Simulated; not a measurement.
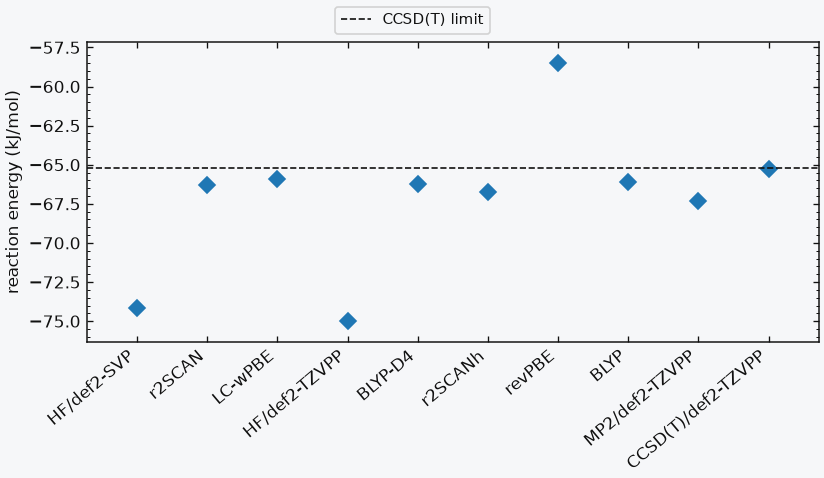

Electronic reaction energy of CH₄ClFSi (C[SiH](F)Cl) + NH₃ (N) → SiNH₃ClF (N[SiH](F)Cl) + CH₄ (C) (SMILES in brackets) at several levels (functionals in def2-TZVPP unless a basis is named), isolated molecules at PBE0-D4 triple-zeta geometries, minima by their frequencies, no zero-point or thermal terms. The line is frozen-core CCSD(T) at the basis limit (MP2 extrapolated from triple and quadruple zeta, plus CCSD(T) less MP2 in a smaller set). No dispersion term is added to r2SCAN, LC-wPBE, r2SCANh, revPBE and BLYP. The distance of HF/def2-SVP, MP2/def2-TZVPP and CCSD(T)/def2-TZVPP to the limit includes basis error.

Question: What do zero-point energy and temperature add?

Answer: Zero-point change −0.9 kJ/mol; at 298.15 K and 1 bar the CCSD(T) limit plus thermal terms gives an enthalpy of reaction of −66.1 and a free energy of −63.9 kJ/mol (harmonic PBE0-D4 modes, ideal gas).

Question: Give the values.

Answer:
```tsv
level	kJ/mol	less CCSD(T) limit
HF/def2-SVP	−74.2	−9.0
r2SCAN	−66.3	−1.1
LC-wPBE	−65.9	−0.7
HF/def2-TZVPP	−75.0	−9.8
BLYP-D4	−66.3	−1.1
r2SCANh	−66.8	−1.6
revPBE	−58.5	6.7
BLYP	−66.1	−0.9
MP2/def2-TZVPP	−67.3	−2.1
CCSD(T)/def2-TZVPP	−65.3	−0.1
CCSD(T) limit	−65.2	0.0
```
